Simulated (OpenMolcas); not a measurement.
Single-point calculation, with input and output: PH$_{2}$

PH$_{2}$, multiplicity 4, SMILES [PH2], computed with NEVPT2/3-21G (OpenMolcas 26.06).

The geometry is that of the parent species in another charge or spin state. The geometry comes from this level: PBE0-D4/def2-TZVP.

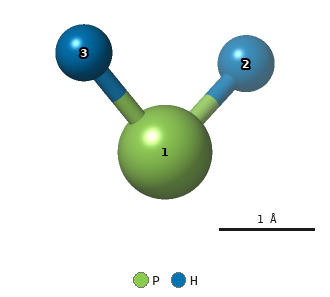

*The structure (ball-and-stick view, seen at a tilt; atoms are numbered from 1 in the order of the input).*

Summary

```json
{"quantity": "outcome", "value": "converged"}
{"quantity": "total energy", "value": "−339.938986 hartree"}
{"quantity": "basis functions", "value": "17"}
{"quantity": "hardware", "value": "1 thread of AMD EPYC (Zen 3), 32 GiB of memory available, shared host"}
{"quantity": "wall time", "value": "5.7 s"}
{"quantity": "peak memory", "value": "0.37 GiB"}
```

The input
```
&GATEWAY
 BASLIB=$CurrDir
 COORD
 3
 bohr
 P      0.99348572    -0.58462457     0.48794618
 H      0.21663820     1.98702812     0.33400909
 H     -1.21012392    -1.40240355    -0.82197417
 BASIS=3-21G
 GROUP=NoSym

&SEWARD

&RASSCF
 FILEORB=$CurrDir/step2.RasOrb
 SPIN=4
 NACTEL=7 0 0
 INACTIVE=5
 RAS2=6
 ORBLISTING=Nothing
 ORBAPPEAR=Compact

&CASPT2
 SC-NEVPT2
 FROZEN=5
```

Run as:
```bash
export MOLCAS_MEM=1860
pymolcas step5.inp > step5.log
```

Output
```
--- Start Module: gateway ---

                                              &GATEWAY

                       available to each process: 1.9 GB of memory, 1 thread

 Basis Set     1 Label: P.3-21G
 Basis set is read from library:.
 basistype.tbl is not found

 Basis Set     2 Label: H.3-21G
 Basis set is read from library:.
 basistype.tbl is not found

++    Symmetry information:
      ---------------------

                    Character Table for C1

                             E
                    a        1  x, y, xy, Rz, z, xz, Ry, yz, Rx, I
--

++    Basis set information:
      ----------------------

      Basis set label: P.3-21G.........

      Electronic valence basis set:
      ------------------
      Associated Effective Charge  15.000000 au
      Associated Actual Charge     15.000000 au
      Nuclear Model: Point charge

      Shell  nPrim  nBasis  Cartesian Spherical Contaminant
         s       9       4        X
         p       6       3        X

      Basis set label: H.3-21G.........

      Electronic valence basis set:
      ------------------
      Associated Effective Charge   1.000000 au
      Associated Actual Charge      1.000000 au
      Nuclear Model: Point charge

      Shell  nPrim  nBasis  Cartesian Spherical Contaminant
         s       3       2        X
--

++    Molecular structure info:
      -------------------------

                    ************************************************
                    **** Cartesian Coordinates / bohr, angstrom ****
                    ************************************************

     Center  Label                x              y              z                     x              y              z
        1      P1               0.993486      -0.584625       0.487946              0.525730      -0.309370       0.258210
        2      H2               0.216638       1.987028       0.334009              0.114640       1.051490       0.176750
        3      H3              -1.210124      -1.402404      -0.821974             -0.640370      -0.742120      -0.434970

                    ***************************************
                    *    InterNuclear Distances / bohr    *
                    ***************************************

               1 P1            2 H2            3 H3
    1 P1       0.000000
    2 H2       2.690834        0.000000
    3 H3       2.690827        3.854892        0.000000

                    *******************************************
                    *    InterNuclear Distances / angstrom    *
                    *******************************************

               1 P1            2 H2            3 H3
    1 P1       0.000000
    2 H2       1.423928        0.000000
    3 H3       1.423924        2.039921        0.000000

                    **************************************
                    *    Valence Bond Angles / degree    *
                    **************************************
                          Atom centers                 Phi
                      2 H2       1 P1       3 H3        91.50
--

            Nuclear Potential Energy             11.40838569 au

--- Stop Module: gateway /rc=_RC_ALL_IS_WELL_ ---

--- Start Module: seward ---

                                              &SEWARD

                       available to each process: 1.9 GB of memory, 1 thread

               SEWARD will generate:
                  Multipole Moment integrals up to order  2
                  Kinetic Energy integrals
                  Nuclear Attraction integrals (point charge)
                  One-Electron Hamiltonian integrals
                  Velocity integrals
                  Orbital angular momentum around (  0.9024  -0.5310   0.4432 )
                  Velocity quadrupole around (  0.9024  -0.5310   0.4432 )
                  Two-Electron Repulsion integrals

                   Integrals are discarded if absolute value <: 1.00E-14
                   Integral cutoff threshold is set to       <: 1.00E-16

            Nuclear Potential Energy             11.40838569 au

      Basis set specifications :
      Symmetry species         a
      Basis functions           17

--- Stop Module: seward /rc=_RC_ALL_IS_WELL_ ---
--- Module seward spent 2 seconds ---

--- Start Module: rasscf ---

                                              &RASSCF

                       available to each process: 1.9 GB of memory, 1 thread

      Header of the ONEINT file:
      --------------------------

      OrdInt status: non-squared

      Cartesian coordinates in angstrom:
      -----------------------------------------------------
      No.  Label        X            Y            Z
      -----------------------------------------------------
       1   P1         0.52573000  -0.30937000   0.25821000
       2   H2         0.11464000   1.05149000   0.17675000
       3   H3        -0.64037000  -0.74212000  -0.43497000
      -----------------------------------------------------
      Nuclear repulsion energy =   11.40838569

++    Wave function specifications:
      -----------------------------

      Number of closed shell electrons          10
      Number of electrons in active shells       7
      Max number of holes in RAS1 space          0
      Max nr of electrons in RAS3 space          0
      Number of inactive orbitals                5
      Number of active orbitals                  6
      Number of secondary orbitals               6
      Spin quantum number                      1.5
      State symmetry                             1
--

++    Orbital specifications:
      -----------------------

      Symmetry species                           1
                                                 a
      Frozen orbitals                            0
      Inactive orbitals                          5
      Active orbitals                            6
      RAS1 orbitals                              0
      RAS2 orbitals                              6
      RAS3 orbitals                              0
      Secondary orbitals                         6
      Deleted orbitals                           0
      Number of basis functions                 17
--

++    CI expansion specifications:
      ----------------------------

      Number of CSFs                            84
      Number of determinants                    90
      Number of root(s) required                 1
      Root chosen for geometry opt.              1
      CI root used                               1

      highest root included in the CI            1
      max. size of the explicit Hamiltonian     84
--

++    Optimization specifications:
      ----------------------------

      RASSCF algorithm: Conventional
      Maximum number of macro iterations       200
      Maximum number of SX iterations          100
      Threshold for RASSCF energy            1.000E-08
      Threshold for max MO rotation          1.000E-01
      Threshold for max BLB element          1.000E-04
      Level shift parameter                  5.000E-01
      Make Quasi-Newton update
--

      The MO-coefficients are taken from the file:
      step2.RasOrb
      Title: RASSCF average (pseudo-natural) orbitals

      Total molecular charge    0.00

      ************************************************************************************************************************
      *                                            Wave function control section                                             *
      ************************************************************************************************************************

                                         RASSCF iterations: Energy and convergence statistics
                                         ----------------------------------------------------

          iter iter root      energy       change     param      element    value   shift minimum  type update hh:mm:ss
 Nr of preliminary CI iterations:   1
        1   1    2    1  -339.91535909    0.00E+00  -1.45E-06    4  14 1 -1.19E-06   0.00   0.00    SX    NO    0:00:00
        2   1    2    1  -339.91535909   -3.01E-12  -6.49E-07    6  12 1  2.00E-07   0.00   0.00    SX    NO    0:00:00
        3   1    2    1  -339.91535909    1.08E-12  -2.35E-07    6  12 1  5.72E-08   0.00   0.00    SX    NO    0:00:00
        4   1    1    1  -339.91535909   -5.12E-13   0.00E+00    6  12 1  1.80E-08   0.00   0.00    SX    NO    0:00:00
      Convergence after  4 iterations
        5   1    1    1  -339.91535909    1.14E-13   0.00E+00    6  12 1  1.80E-08   0.00   0.00    SX    NO    0:00:00

      ************************************************************************************************************************
                                                      Wave function printout:
                       occupation of active orbitals, and spin coupling of open shells (u,d: Spin up or down)
      ************************************************************************************************************************

      Note: transformation to natural orbitals
      has been made, which may change the order of the CSFs.

      printout of CI-coefficients larger than  0.05 for root  1
      energy=    -339.915359
      conf/sym  111111     Coeff  Weight
             1  22uuu0  -0.97674 0.95403
             5  2u2u0u  -0.14640 0.02143
            23  2uuu02   0.07619 0.00581
            44  2u0u2u  -0.05450 0.00297
            51  20uuu2  -0.06419 0.00412

      Natural orbitals and occupation numbers for root  1
      sym 1:   1.989335   1.954541   1.021146   1.000000   0.978889   0.056088

      ************************************************************************************************************************
      *                                                    Final results                                                     *
      ************************************************************************************************************************

++    Final optimization conditions:
      ------------------------------

      Average CI energy                            -339.91535909
      RASSCF energy for state  1                   -339.91535909
      Super-CI energy                                 0.00000000
      RASSCF energy change                            0.00000000
      Max change in MO coefficients               0.000E+00
      Max non-diagonal density matrix element     0.000E+00
      Maximum BLB matrix element                  1.797E-08
      (orbital pair   6,  12 in symmetry   1)
      Norm of electronic gradient            3.156E-08
--

      Final state energy(ies):
      ------------------------

::    RASSCF root number  1 Total energy:   -339.91535909
      Von Neumann Entropy (Root   1) =  1.68436

      Mulliken population analysis for root number:  1
      -----------------------------------------------

++    Molecular charges:
      ------------------

      Mulliken charges per centre
      ---------------------------

                P1      H2      H3
      Total   14.7927  1.1037  1.1037

      N-E      0.2073 -0.1037 -0.1037

      Total electronic charge=   17.000000

      Total            charge=   -0.000000
--

      Expectation values of various properties for root number:  1
      -----------------------------------------------------------

++    Molecular properties:
      ---------------------

      Charge (e):
                      =   -0.0000
      Dipole Moment (debye):
      Origin of the operator (angstrom)=    0.4775   -0.2810    0.2345
                   X=  4.5512E-01               Y= -2.6786E-01               Z=  2.2353E-01           Total=  5.7346E-01
      Quadrupole Moment (debye*angstrom):
      Origin of the operator (angstrom)=    0.4775   -0.2810    0.2345
                  XX= -1.6049E+01              XY= -6.5536E-01              XZ= -6.6845E-01              YY= -1.7649E+01
                  YZ= -6.5175E-01              ZZ= -1.5411E+01
      In traceless form (debye*angstrom)
                  XX=  4.8149E-01              XY= -9.8305E-01              XZ= -1.0027E+00              YY= -1.9192E+00
                  YZ= -9.7762E-01              ZZ=  1.4377E+00
--

      Mulliken spin population analysis for root number:  1
      ---------------------------------------------------

++    Molecular charges:
      ------------------

      Mulliken spin population per centre
      ---------------------------

                P1      H2      H3
      Total    2.3566  0.3217  0.3217

      Total electronic spin=    3.000000
--

      Average orbitals are written to the RASORB file
      Natural orbitals for root   1 are written to the RASORB.1 file
      Spin density orbitals for root   1 are written to the SPDORB.1 file

--- Stop Module: rasscf /rc=_RC_ALL_IS_WELL_ ---
--- Module rasscf spent 1 second ---

--- Start Module: caspt2 ---

                                              &CASPT2

                       available to each process: 1.9 GB of memory, 1 thread

 ###############################################################################
 ###    WARNING: User changed nr of frozen orbitals.                         ###
 ###############################################################################

++    Wave function specifications:
      -----------------------------

      Number of closed shell electrons           0
      Number of electrons in active shells       7
      Max number of holes in RAS1 space          0
      Max number of electrons in RAS3 space      0
      Number of inactive orbitals                0
      Number of active orbitals                  6
      Number of secondary orbitals               6
      Spin quantum number                      1.5
      State symmetry                             1
      Number of CSFs                            84
      Number of CASSCF root(s) available         1
      NEVPT2 state passed to geometry opt.       1
      A file JOBMIX will be created
      This is a CASSCF or RASSCF reference function
--

++    Orbital specifications:
      -----------------------

      Symmetry species                           1
                                                 a
      Frozen orbitals                            5
      Inactive orbitals                          0
      Active orbitals                            6
      Secondary orbitals                         6
      Deleted orbitals                           0
      Number of basis functions                 17
--

++    NEVPT2 specifications:
      ----------------------

      Type of calculation                        SS-NEVPT2
      Internal contraction for energies          partially and strongly contracted
                                                 (PC-NEVPT2 and SC-NEVPT2)
      Denominator threshold for SC-NEVPT2        1.00E-09
      Fock operator                              state-specific
      0th-order Hamiltonian                      DYALL
      IPEA shift                                 0.00
      Real shift                                 0.00
      Imaginary shift                            0.00
      The input orbitals will be transformed to quasi-canonical
--

--------------------------------------------------------------------------------
 Estimated memory requirements:
  POLY3 :                   256226
  RHS:                      276316
  SIGMA :                   255184
  PRPCTL:                        0
 Available workspace:    232487892

++ NEVPT2 computation for group   1

********************************************************************************
 Multi-State initialization phase begins for group   1
--------------------------------------------------------------------------------
********************************************************************************
 Compute H0 matrices for state    1
--------------------------------------------------------------------------------
--------------------------------------------------------------------------------
 H0 matrices have been computed.

********************************************************************************
  NEVPT2 EQUATION SOLUTION
--------------------------------------------------------------------------------

  Total nr of NEVPT2 parameters:
   Before reduction:        1962
   After  reduction:        1839

 Variance of |WF0>:       0.0618186026
-----------------------------------------------------------------------------------------------------------------------------

  FINAL PC-NEVPT2 RESULT:

      Reference energy:        -339.9153590904
      E2 (Non-variational):      -0.0241504452
      E2 (Variational):          -0.0241504452
      Total energy:            -339.9395095356
      Residual norm:              0.0000000000
      Reference weight:           0.98970

      Contributions to the PC-NEVPT2 correlation energy
      Active & Virtual Only:         -0.0241504452
      One Inactive Excited:           0.0000000000
      Two Inactive Excited:           0.0000000000

  FINAL SC-NEVPT2 RESULT:

      Reference energy:        -339.9153590904
      E2 (Non-variational):      -0.0236270221
      E2 (Variational):          -0.0236270221
      Total energy:            -339.9389861125
      Residual norm:              0.0000000000
      Reference weight:           0.99049

      Contributions to the SC-NEVPT2 correlation energy
      Active & Virtual only:         -0.0236270221
      One Inactive Excited:           0.0000000000
      Two Inactive Excited:           0.0000000000

   (Skip denominator check etc. with SC-NEVPT2 wavefunction)

   (Skipping property calculation,
    use PROP keyword to activate)
--

  Total SC-NEVPT2 energies:
::    SC-NEVPT2 Root  1     Total energy:   -339.93898611

  A NEW JOBIPH FILE NAMED 'JOBMIX' IS PREPARED.
********************************************************************************
--- Stop Module: caspt2 /rc=_RC_ALL_IS_WELL_ ---

.##################.
.# Happy landing! #.
.##################.

    Timing: Wall=5.03 User=3.60 System=1.01
```
